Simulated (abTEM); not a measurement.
# Diffracted beams against thickness: LiTaO₃ along [001]

LiTaO₃ (space group R3c, No. 161), a = 5.207 Å and c = 13.917 Å. A parallel beam of 200 keV electrons enters along [001]; the intensities behind ever thicker crystals come from a multislice simulation (abTEM), averaged over 3 snapshots of vibrating atoms. Each diffracted beam stands for itself alone; its equivalents by symmetry are as strong.

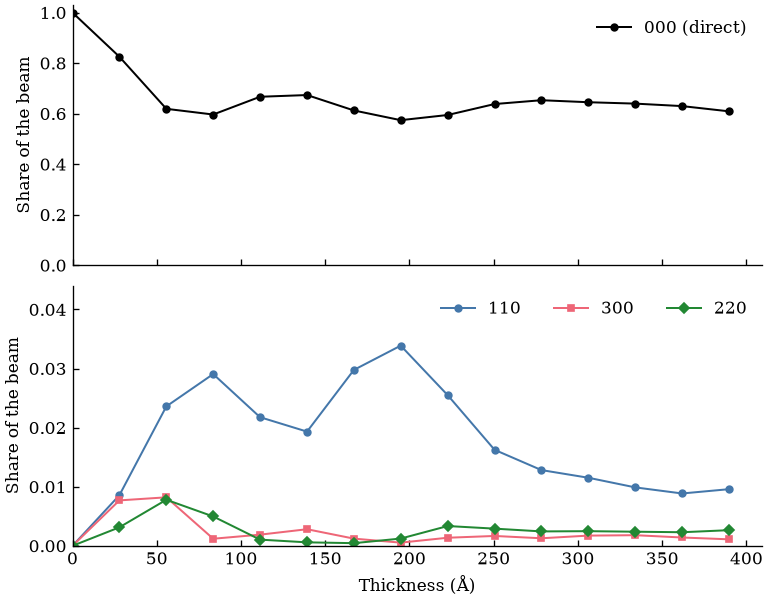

The direct beam weakens to 57 % at 195 Å and stands at 61 % at 390 Å. The strongest diffracted beam, 110, reaches 3.4 % at 195 Å. The potential includes the change by bonding. With free atoms instead, the largest difference among the thicknesses shown is on 000 at 111 Å: 63.7 instead of 66.7 %. The points lie 28 Å apart, so quicker swings would not show.

The run (abTEM, diffraction pattern, LiTaO3) took 97 s on 1 thread of Arm Neoverse V2, shared host.
